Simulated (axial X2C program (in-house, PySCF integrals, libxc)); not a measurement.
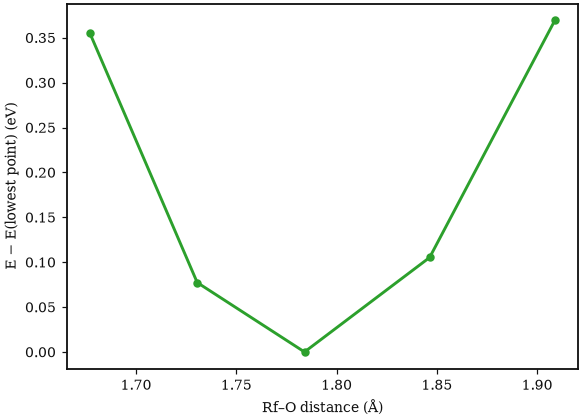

Figure 1. Energy at 5 bond lengths, for one set of occupations held fixed; the line joins the points. A polynomial of degree 3 through 5 points gives rₑ = 1.781 Å, ωₑ = 996.1 cm⁻¹ and Bₑ = 0.3520 cm⁻¹. The minimum lies 5.12 eV below Rf + O, each computed as one determinant at the same level.

**Relativistic diatomic calculation for RfO**

- system: RfO, single determinant with M_S = 0 and |Λ| = 0.
- method: HF, spin-free X2C-1e, Rf dyall-cv3z, O dyall-av3z (cores contracted) (axial X2C program (in-house, PySCF integrals, libxc))

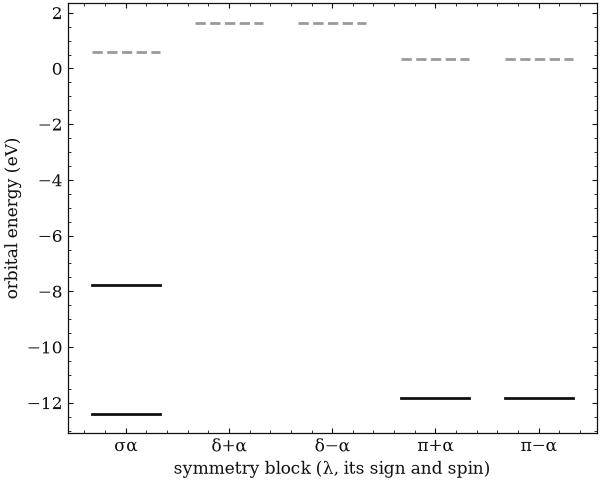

Figure 2. Orbital energies near the frontier at 1.78 Å, filled (solid) and empty (dashed); a label such as π−α means λ = −1 and α spin, and the β levels equal the α ones. The highest filled orbital (σα; 63 % Rf s, 13 % Rf d) lies at −7.79 eV, the lowest empty one (π+α; 82 % Rf p, 12 % Rf d) at 0.35 eV.

These pictures come from the run below.

## Input
```
{"zs": [104, 8], "q": 0, "bas": ["dyall-cv3z", "dyall-av3z"], "levels": ["PBE0", "HF", "B97-3"], "cc": true, "r0": 1.97, "thr": -1.0, "nmax": 90, "npts": 10, "nst": 2, "ntry": 6}
```

The line is the task of a batch: nuclear charges, charge, bases, the levels to run, a first guess of the distance and further settings. This report covers HF without spin-orbit coupling. The log is that of the reference distance 1.784 Å.

The run was one of a batch that the task file lists, launched with:
```bash
python <driver script> task.json out
```

## Log
```
spin-free X2C-1e  HF
basis functions 276  fitting functions 1246  grid points 5075
iter        total energy     max residual
   1     -38593.025748094     1.74e+00
   2     -38593.081668032     1.28e-02
   3     -38593.082319087     1.19e-01
   4     -38593.084114288     1.36e-02
   5     -38593.084161360     2.36e-03
   6     -38593.084184742     3.73e-03
   7     -38593.084186605     2.96e-04
   8     -38593.084187217     7.44e-04
   9     -38593.084187293     8.94e-05
  10     -38593.084187302     2.93e-05
  11     -38593.084187303     9.76e-06
  12     -38593.084187303     6.11e-07
converged
one-electron -52663.55262095  Coulomb 14437.37972437  exact exchange -613.70245636  xc functional 0.00000000  nuclear repulsion 246.79116563
correlated 10  virtual 344  natural virtual 90  E(MP2) -0.354122652  MP2 remainder -0.016373078
iter   CCSD correlation   residual
   1     -0.306178104   2.31e-01
   2     -0.322581120   1.41e-01
   3     -0.326705990   3.51e-02
   4     -0.326814284   1.36e-02
   5     -0.326846597   4.01e-03
   6     -0.326896332   1.85e-03
   7     -0.326879918   6.95e-04
   8     -0.326887489   2.30e-04
   9     -0.326892213   9.10e-05
  10     -0.326889145   3.87e-05
  11     -0.326889957   1.64e-05
  12     -0.326889922   5.69e-06
  13     -0.326889836   2.37e-06
  14     -0.326889829   1.09e-06
(T) -0.01832003870294893  T1 0.0370  D1 0.0518  max T2 0.111
```

## The points of the curve

```
R (Å)    E (hartree)  dipole (D; origin at the first atom, positive when the second is positive)  highest filled (eV)  lowest empty (eV)
1.677  −38593.071145                                                                       −4.35                −7.52               0.45
1.730  −38593.081346                                                                       −4.84                −7.65               0.40
1.784  −38593.084187                                                                       −5.32                −7.79               0.35
1.846  −38593.080320                                                                       −5.86                −7.94               0.29
1.909  −38593.070607                                                                       −6.39                −8.08               0.22
```

## Key numbers

```tsv
quantity	value
outcome	converged
bond length rₑ	1.781 Å
ωₑ	996.1 cm⁻¹
energy at the minimum	−38593.08419 hartree
depth below the fragments	5.12 eV
hardware	1 thread of Arm Neoverse V1, 24 GiB of memory available, shared host
wall time	6.1 s
peak memory	0.77 GiB
```

## Remarks

Hartree–Fock lacks correlation, so it usually binds too weakly. Limits: 5 of the 10 points asked for were kept.
